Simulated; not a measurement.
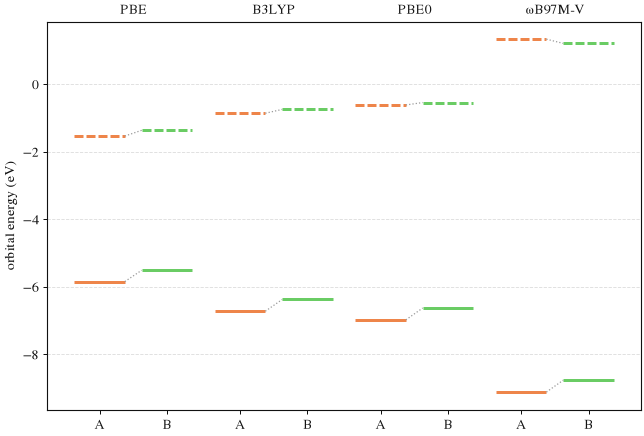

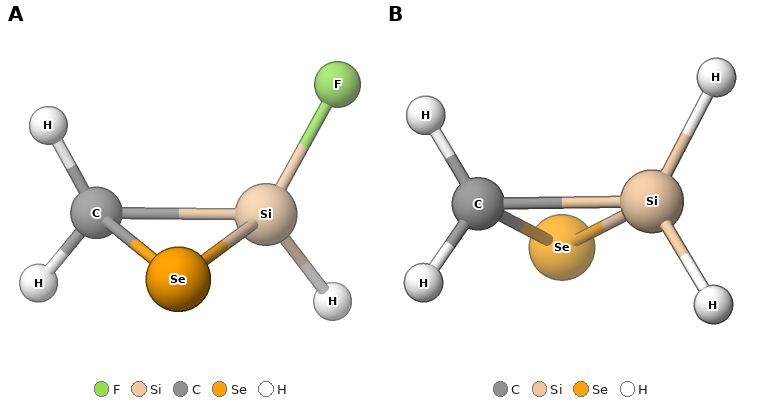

One change: A, CH₃FSeSi (SMILES F[Si@@H]1C[Se]1), becomes B, CH₄SeSi (SMILES C1[SiH2][Se]1). F on Si is replaced by H. HOMO (solid) and LUMO (dashed) computed in def2-TZVPP at PBE0-D4/def2-TZVP geometries, both minima by their frequencies, gas phase. Empty levels above zero depend strongly on the basis.

### What does the change do to HOMO and LUMO?

PBE: the HOMO rises by 0.34 eV, the LUMO rises by 0.17 eV, and the separation goes from 4.31 to 4.14 eV. B3LYP: the HOMO rises by 0.35 eV, the LUMO rises by 0.11 eV, and the separation goes from 5.86 to 5.63 eV. PBE0: the HOMO rises by 0.35 eV, the LUMO rises by 0.07 eV, and the separation goes from 6.36 to 6.08 eV. ωB97M-V: the HOMO rises by 0.35 eV, the LUMO falls by 0.13 eV, and the separation goes from 10.45 to 9.97 eV.

### Do the functionals agree on the effect?

Not on every direction; the HOMO shift lies between 0.34 and 0.35 eV and the LUMO shift between −0.13 and 0.17 eV, while the separations themselves differ by up to 6.1 eV between functionals.
